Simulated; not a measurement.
# The 2H-WSTe monolayer under a gate

How does the 2H-WSTe monolayer take up charge from its gate?

Main program and level: unnamed code; plane-wave DFT, PBE-D3(BJ), built-in PAW.

## (1) The starting structure

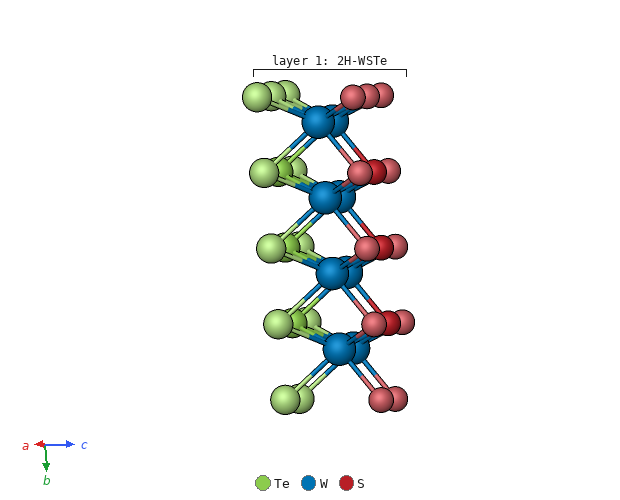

The starting structure, seen from the side, with the c axis across the page (tellurium green, tungsten blue, sulfur red). 1×3×1 cells are drawn. Some periodic images of atoms are drawn too.

The cell holds 3 atoms: 1 Te, 1 W and 1 S. Cell: a = 3.365 Å, b = 3.365 Å, c = 38.414 Å, α = 90.0°, β = 90.0°, γ = 120.0°. Vacuum lies along c.

## (2) Relaxation

The starting cell is a guess, so the in-plane lattice and the atoms are relaxed first, with the slab cut off from its images along the normal.

The input, input.yaml:

```yaml
crystal:
  lattice:
    - [3.365, 0.0, 0.0]
    - [-1.6825, 2.9141754837, 0.0]
    - [0.0, 0.0, 38.4136501903]
  atoms:
    - { symbol: Te, position: [0.3333333333, 0.6666666667, 0.4516623626] }
    - { symbol: W, position: [0.0, 0.0, 0.5062296511] }
    - { symbol: S, position: [0.3333333333, 0.6666666667, 0.5483376374] }
  periodic: [true, true, false]
kpoints:
  mp_grid: { grid: [12, 12, 1] }
hamiltonian:
  xc: pbe
  dispersion: d3bj
scf:
  occupations: { method: fermi_dirac, width: 0.05 }
  convergence: { dr2_threshold: 1.0e-09 }
relax:
  f_tol: 0.004
  max_steps: 90
  cell: {}
output:
  write_potential: true
  write_density: true
  volumetric_format: npy
```

Started as:

```sh
$ dft run input.yaml --threads 4 --pin off --max-ram 8192MiB --backend cpu --events-out ev --progress --plain --runs-dir out
```

Numbers of over 12 decimals in the logs are rounded to 6 here.

The program printed:

```text
Warning: relax.cell: scf.convergence.dr2_threshold = 1e-9 eV is looser than the 1.59519992445e-10 eV advised for a relaxation that steers and ends on the stress (1e-10 eV for each atom of the cell: 3, times the square of relax.cell.stress_2d_tol = 0.05 N/m over 13.7 Å (the atoms' height at the walk's start and 5 Å past either face), 3.646e-2 GPa, over a crystal's default 0.05). What an SCF threshold leaves in a stress goes as its square root, and in the free energy as the threshold itself, and one threshold admits the most on a small cell: [figures from the program's tests cut] Set scf.convergence.dr2_threshold to 1.59519992445e-10 eV or tighter. [rest of the remark cut]
Engine: dft, x86_64-unknown-linux-gnu
Pseudopotentials: kind: paw
Pseudopotential: Te, paw, valence charge 16, recommended cutoff 420 eV (normal), Te.paw
Pseudopotential: W, paw, valence charge 14, recommended cutoff 420 eV (normal), W.paw
Pseudopotential: S, paw, valence charge 6, recommended cutoff 420 eV (normal), S.paw
Functional definition: PBE
  parameter kappa = 0.804
  parameter beta = 0.066725
  exchange = pbe_x(kappa = kappa, mu = beta*pi^2/3)
  correlation = pbe_c(beta = beta)
Crystal: 3 atoms, lattice volume = 376.692 Å³
Basis set: ecut = 420 eV, 7413 PW (Γ), exchange–correlation on 48×48×540 points (8 copies of the dense FFT grid, shifted against one another)
Bands: 22, of which v1, the nominal top of the filled ones, is band 18 counted from 1 (17 counted from 0)
Symmetry: 6 space group operations
Space group: P3m1 (ITA 156), of the structure as read, at distance tolerance 7.2e-5 Å
k-points: 19 of 144 (time reversal used)
Non-local potential: Te, projectors of the file, l = 0: 2, l = 1: 2, l = 2: 2, l = 3: 2
Non-local potential: W, projectors of the file, l = 0: 3, l = 1: 2, l = 2: 2, l = 3: 1
Non-local potential: S, projectors of the file, l = 0: 2, l = 1: 2, l = 2: 2
PAW form: soft (Blöchl's): semilocal exchange-correlation on the pseudo side does not see the compensation charge
PAW one-centre angular grid: Te, 590 points (default); XC on 64 Gauss nodes
PAW one-centre angular grid: W, 590 points (default); XC on 64 Gauss nodes
PAW one-centre angular grid: S, 110 points (default); XC on 64 Gauss nodes
Initial density: superposition of atomic densities (neutral atoms: chi_scale 0, normalization atom), corrected by the library's trained network
Initial wavefunctions: pseudopotential atomic-orbital guess
Functional: x = pbe(κ = 0.804, μ = 0.219515), c = pbe(β = 0.066725)
SCF iter   1: F=—  HF=-18268.600224 eV  |F-HF|=—  |Δ(HF+E_count)|=         —  Δρ=2.60e-3  dr2=6.66e-2  ethr=1.77e-3  ⟨swp⟩=15.5  Hψ=3480  notcnv=0
preconditioner: auto → Resta (q_TF=auto, 1.845 Å⁻¹)  ε∞=2.2  [insulator: Δε(μ)=1.219 eV  Ē_g=7.304 eV  σ=0.050 eV  W_gap=1.00  n_scr=22 (ndim 8)  ℏωp=8.1 eV  f_vac=0.795  D(μ)=0.00/eV (n_scr^D=0)  ε∞_Penn≈2.2  vacuum switching on, ρ_ref=3.9e-3 e/Å³]
SCF iter   2: F=—  HF=-18268.621880 eV  |F-HF|=—  |Δ(HF+E_count)|=   2.17e-2  Δρ=2.62e-3  dr2=3.33e-1  ethr=1.85e-4  ⟨swp⟩=4.5  Hψ=1098  notcnv=0  recentre
SCF iter   3: F=—  HF=-18268.599575 eV  |F-HF|=—  |Δ(HF+E_count)|=   2.23e-2  Δρ=1.77e-3  dr2=2.19e-2  ethr=1.85e-4  ⟨swp⟩=3.6  Hψ=716  notcnv=0
SCF iter   4: F=—  HF=-18268.600693 eV  |F-HF|=—  |Δ(HF+E_count)|=   1.12e-3  Δρ=8.30e-4  dr2=1.81e-3  ethr=6.08e-5  ⟨swp⟩=2.0  Hψ=624  notcnv=0
SCF iter   5: F=—  HF=-18268.601913 eV  |F-HF|=—  |Δ(HF+E_count)|=   1.22e-3  Δρ=2.03e-4  dr2=2.71e-4  ethr=5.02e-6  ⟨swp⟩=3.1  Hψ=908  notcnv=0
SCF iter   6: F=—  HF=-18268.601875 eV  |F-HF|=—  |Δ(HF+E_count)|=   3.80e-5  Δρ=7.71e-5  dr2=5.44e-5  ethr=7.52e-7  ⟨swp⟩=3.6  Hψ=901  notcnv=0
SCF iter   7: F=—  HF=-18268.601897 eV  |F-HF|=—  |Δ(HF+E_count)|=   2.20e-5  Δρ=4.00e-5  dr2=1.39e-5  ethr=1.51e-7  ⟨swp⟩=3.3  Hψ=785  notcnv=0
SCF iter   8: F=—  HF=-18268.601901 eV  |F-HF|=—  |Δ(HF+E_count)|=   3.93e-6  Δρ=2.21e-5  dr2=5.82e-6  ethr=3.87e-8  ⟨swp⟩=3.1  Hψ=858  notcnv=0
SCF iter   9: F=—  HF=-18268.601896 eV  |F-HF|=—  |Δ(HF+E_count)|=   5.35e-6  Δρ=1.37e-5  dr2=2.01e-6  ethr=1.62e-8  ⟨swp⟩=2.1  Hψ=618  notcnv=0
SCF iter  10: F=—  HF=-18268.601820 eV  |F-HF|=—  |Δ(HF+E_count)|=   7.58e-5  Δρ=3.73e-6  dr2=1.61e-7  ethr=5.58e-9  ⟨swp⟩=3.2  Hψ=757  notcnv=0
SCF iter  11: F=—  HF=-18268.601820 eV  |F-HF|=—  |Δ(HF+E_count)|=   1.14e-8  Δρ=6.53e-7  dr2=3.61e-9  ethr=4.48e-10  ⟨swp⟩=3.4  Hψ=905  notcnv=0
SCF iter  12: F=-18268.601820 eV  HF=-18268.601820 eV  |F-HF|=9.60e-10  |Δ(HF+E_count)|=  7.02e-10  Δρ=1.76e-7  dr2=2.73e-10  ethr=2.78e-12  ⟨swp⟩=14.1  Hψ=3775  notcnv=0
SCF 1 converged in 12 iterations: F = -18268.601820 eV  dr2 = 2.73e-10
  greatest PAW one-centre occupation: 1.000 electrons in one spin orbital (limit 2), on the W atom at site 1 (counted from 0), in its partial waves of l = 0
relax step   1: F+E_penalty+E_count = -18268.60181974 eV  Δ(F+E_penalty+E_count) = +0.000e0 eV  max|allowed force component| = 2.163e0 eV/Å  Δτ_max = 0.0000 Å  P = -5.914 N/m  Ω = 376.692 Å³  fix = [c, alpha, beta]  reactions: c +0.000 N/m  (12 SCF iters, accepted)
Crystal: 3 atoms, lattice volume = 372.976 Å³
Basis set: ecut = 420 eV, 7353 PW (Γ), exchange–correlation on 48×48×540 points (8 copies of the dense FFT grid, shifted against one another)
Initial density: handed on by an earlier stage of this run
Initial wavefunctions: those handed on with the density
iter 1 solved again at ethr=7.04e-4 eV; its pass at ethr=3.10e-3 eV (dr2=2.53e-1 eV) is discarded
SCF iter   1: F=—  HF=-18269.024707 eV  |F-HF|=—  |Δ(HF+E_count)|=         —  Δρ=6.05e-3  dr2=2.58e-1  ethr=7.04e-4  ⟨swp⟩=2.0  Hψ=3864  notcnv=0
preconditioner: auto → Resta (q_TF=auto, 1.848 Å⁻¹)  ε∞=2.1  [insulator: Δε(μ)=1.253 eV  Ē_g=7.856 eV  σ=0.050 eV  W_gap=1.00  n_scr=22 (ndim 8)  ℏωp=8.2 eV  f_vac=0.806  D(μ)=0.00/eV (n_scr^D=0)  ε∞_Penn≈2.1  vacuum switching on, ρ_ref=4.5e-3 e/Å³]
SCF iter   2: F=—  HF=-18269.022118 eV  |F-HF|=—  |Δ(HF+E_count)|=   2.59e-3  Δρ=4.46e-3  dr2=3.15e-1  ethr=7.04e-4  ⟨swp⟩=4.1  Hψ=887  notcnv=0
SCF iter   3: F=—  HF=-18268.984201 eV  |F-HF|=—  |Δ(HF+E_count)|=   3.79e-2  Δρ=2.08e-3  dr2=2.98e-2  ethr=7.04e-4  ⟨swp⟩=3.5  Hψ=779  notcnv=0
SCF iter   4: F=—  HF=-18268.984703 eV  |F-HF|=—  |Δ(HF+E_count)|=   5.02e-4  Δρ=1.29e-3  dr2=3.28e-2  ethr=8.27e-5  ⟨swp⟩=3.2  Hψ=780  notcnv=0
SCF iter   5: F=—  HF=-18268.981551 eV  |F-HF|=—  |Δ(HF+E_count)|=   3.15e-3  Δρ=3.51e-4  dr2=6.66e-4  ethr=8.27e-5  ⟨swp⟩=2.3  Hψ=575  notcnv=0
SCF iter   6: F=—  HF=-18268.981802 eV  |F-HF|=—  |Δ(HF+E_count)|=   2.51e-4  Δρ=2.07e-4  dr2=4.03e-4  ethr=1.85e-6  ⟨swp⟩=3.5  Hψ=901  notcnv=0
[...]
Crystal: 3 atoms, lattice volume = 369.489 Å³
Basis set: ecut = 420 eV, 7317 PW (Γ), exchange–correlation on 48×48×540 points (8 copies of the dense FFT grid, shifted against one another)
iter 1 solved again at ethr=1.78e-5 eV; its pass at ethr=3.10e-3 eV (dr2=6.42e-3 eV) is discarded
SCF iter   1: F=—  HF=-18269.000840 eV  |F-HF|=—  |Δ(HF+E_count)|=         —  Δρ=1.07e-3  dr2=6.55e-3  ethr=1.78e-5  ⟨swp⟩=3.1  Hψ=3753  notcnv=0
preconditioner: auto → Resta (q_TF=auto, 1.851 Å⁻¹)  ε∞=2.1  [insulator: Δε(μ)=1.372 eV  Ē_g=7.908 eV  σ=0.050 eV  W_gap=1.00  n_scr=22 (ndim 8)  ℏωp=8.2 eV  f_vac=0.802  D(μ)=0.00/eV (n_scr^D=0)  ε∞_Penn≈2.1  vacuum switching on, ρ_ref=4.5e-3 e/Å³]
SCF iter   2: F=—  HF=-18269.000809 eV  |F-HF|=—  |Δ(HF+E_count)|=   3.15e-5  Δρ=6.57e-4  dr2=1.15e-2  ethr=1.78e-5  ⟨swp⟩=2.6  Hψ=748  notcnv=0
SCF iter   3: F=—  HF=-18269.000026 eV  |F-HF|=—  |Δ(HF+E_count)|=   7.83e-4  Δρ=4.25e-4  dr2=2.91e-3  ethr=1.78e-5  ⟨swp⟩=2.9  Hψ=681  notcnv=0
SCF iter   4: F=—  HF=-18268.999827 eV  |F-HF|=—  |Δ(HF+E_count)|=   1.99e-4  Δρ=2.82e-4  dr2=4.96e-4  ethr=8.10e-6  ⟨swp⟩=2.4  Hψ=569  notcnv=0
SCF iter   5: F=—  HF=-18268.999775 eV  |F-HF|=—  |Δ(HF+E_count)|=   5.16e-5  Δρ=9.33e-5  dr2=3.12e-5  ethr=1.38e-6  ⟨swp⟩=3.3  Hψ=690  notcnv=0
SCF iter   6: F=—  HF=-18268.999792 eV  |F-HF|=—  |Δ(HF+E_count)|=   1.67e-5  Δρ=2.18e-5  dr2=1.30e-6  ethr=8.67e-8  ⟨swp⟩=3.2  Hψ=826  notcnv=0
SCF iter   7: F=—  HF=-18268.999716 eV  |F-HF|=—  |Δ(HF+E_count)|=   7.59e-5  Δρ=4.48e-6  dr2=1.56e-7  ethr=3.62e-9  ⟨swp⟩=3.7  Hψ=867  notcnv=0
SCF iter   8: F=—  HF=-18268.999716 eV  |F-HF|=—  |Δ(HF+E_count)|=   3.55e-8  Δρ=1.16e-6  dr2=9.89e-9  ethr=4.34e-10  ⟨swp⟩=3.2  Hψ=736  notcnv=0
SCF iter   9: F=-18268.999716 eV  HF=-18268.999716 eV  |F-HF|=1.68e-9  |Δ(HF+E_count)|=   6.61e-9  Δρ=3.73e-7  dr2=7.57e-10  ethr=2.78e-12  ⟨swp⟩=11.9  Hψ=4186  notcnv=0
SCF 3 converged in 9 iterations: F = -18268.999716 eV  dr2 = 7.57e-10
relax step   3: F+E_penalty+E_count = -18268.99971595 eV  Δ(F+E_penalty+E_count) = -1.802e-2 eV  max|allowed force component| = 1.129e-1 eV/Å  Δτ_max = 0.0397 Å  P = -0.373 N/m  Ω = 369.489 Å³  energy of the carried Pulay correction = +2.273e-4 eV  fix = [c, alpha, beta]  reactions: c +0.000 N/m  (9 SCF iters, accepted)
[...]
relax step   4: F+E_penalty+E_count = -18269.00057175 eV  Δ(F+E_penalty+E_count) = -8.558e-4 eV  max|allowed force component| = 1.112e-2 eV/Å  Δτ_max = 0.0056 Å  P = +0.021 N/m  Ω = 368.720 Å³  energy of the carried Pulay correction = +2.518e-4 eV  fix = [c, alpha, beta]  reactions: c +0.000 N/m  (8 SCF iters, accepted)
[...]
relax step   5: F+E_penalty+E_count = -18269.00057247 eV  Δ(F+E_penalty+E_count) = -7.171e-7 eV  max|allowed force component| = 3.066e-4 eV/Å  Δτ_max = 0.0003 Å  P = -0.001 N/m  Ω = 368.819 Å³  energy of the carried Pulay correction = +2.487e-4 eV  fix = [c, alpha, beta]  reactions: c -0.000 N/m  (6 SCF iters, accepted)
Initial wavefunctions: pseudopotential atomic-orbital guess (no wavefunctions were taken with the density)
iter 1 solved again at ethr=1.32e-7 eV; its pass at ethr=3.10e-3 eV (dr2=4.75e-5 eV) is discarded
SCF iter   1: F=—  HF=-18269.000361 eV  |F-HF|=—  |Δ(HF+E_count)|=         —  Δρ=1.36e-5  dr2=9.47e-8  ethr=1.32e-7  ⟨swp⟩=6.4  Hψ=5596  notcnv=0
SCF iter   2: F=—  HF=-18269.000305 eV  |F-HF|=—  |Δ(HF+E_count)|=   5.61e-5  Δρ=6.90e-6  dr2=2.66e-8  ethr=2.63e-10  ⟨swp⟩=4.6  Hψ=1263  notcnv=0
SCF iter   3: F=—  HF=-18269.000305 eV  |F-HF|=—  |Δ(HF+E_count)|=   3.46e-8  Δρ=1.72e-6  dr2=1.19e-7  ethr=7.38e-11  ⟨swp⟩=3.1  Hψ=881  notcnv=0  recentre
SCF iter   4: F=—  HF=-18269.000305 eV  |F-HF|=—  |Δ(HF+E_count)|=   9.27e-9  Δρ=9.29e-7  dr2=2.36e-9  ethr=7.38e-11  ⟨swp⟩=3.1  Hψ=641  notcnv=0
SCF iter   5: F=-18269.000305 eV  HF=-18269.000305 eV  |F-HF|=2.55e-11  |Δ(HF+E_count)|=  5.13e-10  Δρ=2.31e-7  dr2=1.17e-10  ethr=2.78e-12  ⟨swp⟩=17.8  Hψ=3848  notcnv=0
SCF 6 converged in 5 iterations: F = -18269.000305 eV  dr2 = 1.17e-10
relax step   6: F+E_penalty+E_count = -18269.00030484 eV  Δ(F+E_penalty+E_count) = +2.676e-4 eV  max|allowed force component| = 3.019e-4 eV/Å  Δτ_max = 0.0000 Å  P = +0.001 N/m  Ω = 368.819 Å³  fix = [c, alpha, beta]  reactions: c +0.000 N/m  stress off target by 1.20e-3 N/m on what of the cell is left free  SCF on the basis re-selected at this cell (its energy is not comparable with the rows above)  (5 SCF iters)
basis re-selected at this cell: Δ(F+E_penalty+E_count) = +2.676e-4 eV, ΔP = +0.002 N/m vs the last step (what re-selecting the basis moved, of the pressure what is left beyond the Pulay correction that the steps carried, after the strain that the cell walked since its last selection, with what the two solves' SCF thresholds leave and, on support functions, any second-order correction that the steps lacked; it is no m [...]
WARN: The output density's exchange-correlation potential varies sharply where the density is thin. Do not read a vacuum level from v_tot or v_xc, or from such a field of the output density. On a cell that repeats whose density bears no net charge and no dipole along the vacuum's axis use v_es (v_loc + v_h of the components); under efield.dipole_correction with no amplitude use v_es + v_field, which holds any externa [...]
SCF converged after 5 iterations
Free energy (F): -18269.000305 eV
Harris-Foulkes:  -18269.000305 eV  (|F-HF|=2.55e-11)
Internal energy: -18269.000305 eV  (E = F + TS)
E sigma→0 (E₀):  -18269.000305 eV
Entropy (-TS):   -0.000000 eV (-0.000 meV/atom)
Fermi energy:    -4.385165 eV
--- Per-component energies (eV) ---
  E_band       = -1018.717081
  E_kinetic    = 739.706019
  E_local      = -99901.700043  (includes V_loc(G=0)·N_el)
  E_nonlocal   = -280.536542
  E_hartree    = 49683.005764
  E_xc         = -488.978493
  E_vxc        = -431.287055  (∫ρ·V_xc dr)
  E_paw        = -13825.758821  (= ΣΔE_a)
  E_vpaw       = -510.911919  (= ΣTr[D̂ρ^β])
  E_aug_tail   = -0.000252  (compensation charges beyond the density's cutoff)
  E_ewald      = 45806.314405
  E_disp       = -1.052342  (pairwise vdW)
  E_smearing   = -0.000000  (= −TS)
  E_closure    = -0.000000  (closes the sum)
  Σ components = -18269.000305   (vs F -18269.000305, Δ=0.00e0)
--- Forces (eV/Å), atoms counted from 1 ---
  atom   1  Te     0.00000000    -0.00000000     0.00004002
  atom   2  W     -0.00000000     0.00000000    -0.00030205
  atom   3  S     -0.00000000     0.00000000     0.00026143
  max |Σ_I F_I| component: 5.98e-7 eV/Å
--- 2D stress c σ (N/m, compression-positive) ---
        0.001196      -0.000000      -0.000000
        0.000000       0.001196       0.000000
       -0.000000       0.000000       0.000000
  P = ½ c Tr σ = 0.0012 N/m
--- Band table (eV; the first three rows and the last of 19) ---
  k-point 0: bands = [... 14 lower, -7.8090, -5.8823, -5.8823, -5.0408, -2.2771, -2.2771, -1.4376, -1.2376]
  k-point 1: bands = [... 14 lower, -7.6376, -6.0965, -5.9824, -5.0736, -2.4045, -2.2054, -1.9027, -1.3509]
  k-point 2: bands = [... 14 lower, -7.7335, -6.6066, -6.1387, -5.3105, -2.9647, -2.3216, -2.2939, -1.3480]
  k-point 18: bands = [... 14 lower, -8.6856, -8.5140, -7.2460, -5.2954, -3.6246, -2.5857, -1.6446, -0.3197]
  the weakly bound empty levels are not read free of the cell's end (no_gap_told)
--- Relaxed structure (5 steps of the walk, 5 accepted, 1 SCFs on fresh bases) ---
  F+E_penalty+E_count = -18269.00030484 eV   max|allowed force component| = 3.019e-4 eV/Å   (the final SCF, on the basis selected at the relaxed cell)
  cell:  # Å, volume = 368.8186 Å³
    - [3.329648, 0, 0]
    - [-1.664824, 2.883560, 0]
    - [0, 0, 38.4136501903]
  atoms:
    - { symbol: Te, position: [0.333333, 0.666667, 0.455868] }
    - { symbol: W, position: [0, -3.700743415524894e-17, 0.505816] }
    - { symbol: S, position: [0.333333, 0.666667, 0.544546] }
```

Run time: 62 s. Hardware: 4 threads of Intel Xeon at 2.50GHz (Skylake/Cascade Lake), shared host; peak memory 0.75 GiB.

The steps of the relaxation:

| step | energy less that of the first step (eV) | largest force component (eV/Å) | volume (Å³) |
| --- | --- | --- | --- |
| 1 | 0.0000 | 2.1632 | 376.69 |
| 2 | -0.3799 | 0.8004 | 372.98 |
| 3 | -0.3979 | 0.1129 | 369.49 |
| 4 | -0.3988 | 0.0111 | 368.72 |
| 5 | -0.3988 | 0.0003 | 368.82 |
| 6* | -0.3985 | 0.0003 | 368.82 |

Relaxation steps marked * repeat the geometry before them on a plane-wave basis chosen anew for their cell, so energy and pressure can jump there.

The run keeps the 6 symmetry operations that it works with, so distortions that break them were not tested.

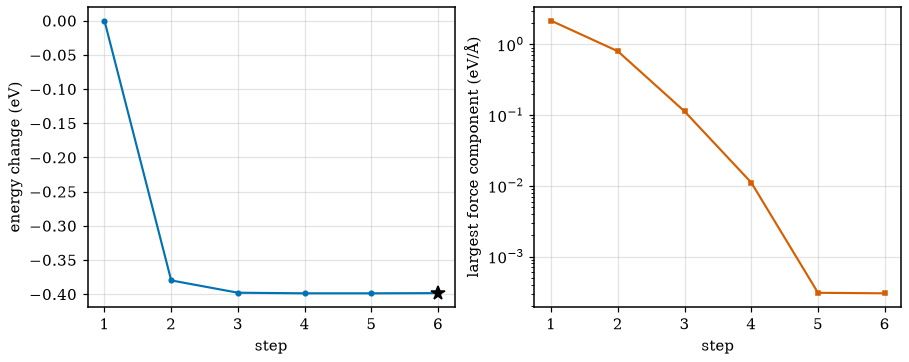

Energy and largest force along the relaxation. Stars mark steps on a basis chosen anew.

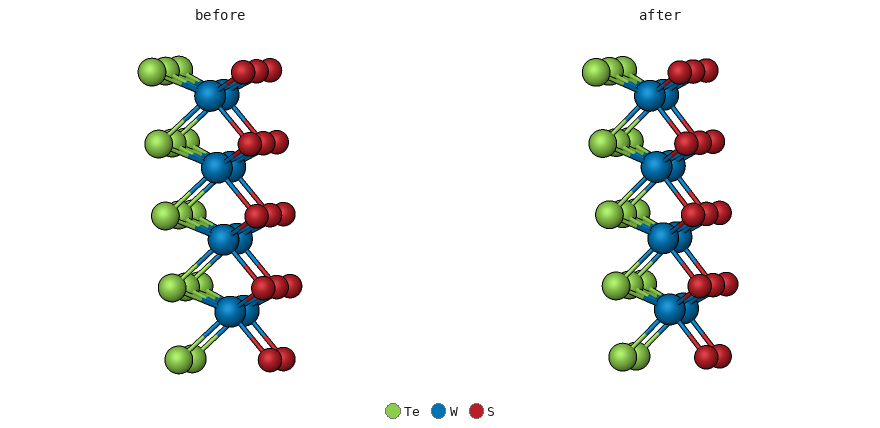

Before and after, at one scale.

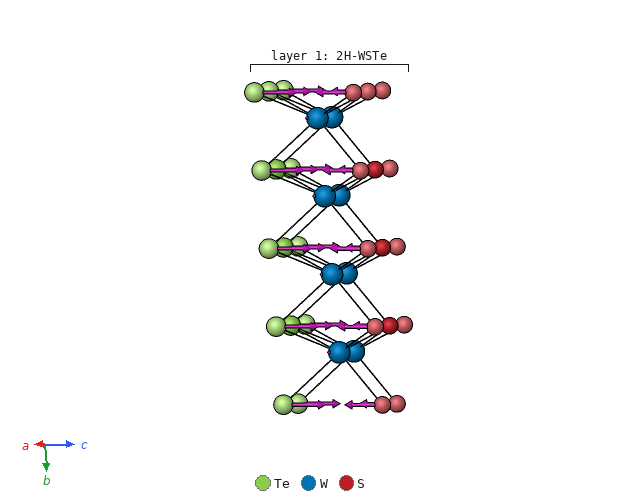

Displacements in the relaxation, exaggerated, measured against the changing cell; the longest in the cell stands for 0.16 Å. 1×3×1 cells are drawn. Some periodic images of atoms are drawn too.

```
cell as run  before  after  change
      a (Å)   3.365  3.330  -1.1 %
      b (Å)   3.365  3.330  -1.1 %
```

The atoms that moved most (Å, along periodic axes as changes of fractional coordinates times the final cell, across vacuum about the mean position):

```
atom     dx     dy      dz  length
 Te1  0.000  0.000   0.162   0.162
  S3  0.000  0.000  -0.146   0.146
  W2  0.000  0.000  -0.016   0.016
```

The relaxed structure:

```cif
data_structure
_symmetry_space_group_name_H-M 'P 1'
_symmetry_Int_Tables_number 1
_cell_length_a 3.3296
_cell_length_b 3.3296
_cell_length_c 38.4137
_cell_angle_alpha 90.000
_cell_angle_beta 90.000
_cell_angle_gamma 120.000
_cell_volume 368.82
loop_
_atom_site_label
_atom_site_type_symbol
_atom_site_fract_x
_atom_site_fract_y
_atom_site_fract_z
_atom_site_occupancy
Te1 Te 0.33333 0.66667 0.45587 1
W2 W 0.00000 0.00000 0.50582 1
S3 S 0.33333 0.66667 0.54455 1
```

The lattice constant a goes from 3.365 to 3.330 Å.

(Continued in part 2 of 4.)

[Logs are printed without paths, hosts, clocks, repeated set-up lines and the standing remarks that a program may print on its own settings, such as how far it seeks lower states.]

[Hosts, paths, dates, database ids (printed as entryN), source tags and the programs' standing remarks are cut or masked in the printed files.]

[Maps of the electrostatic potential energy from the program leave out the sawtooth potential of an applied field or a dipole correction, so their vacuum need not be flat; planar profiles and work functions include it.]
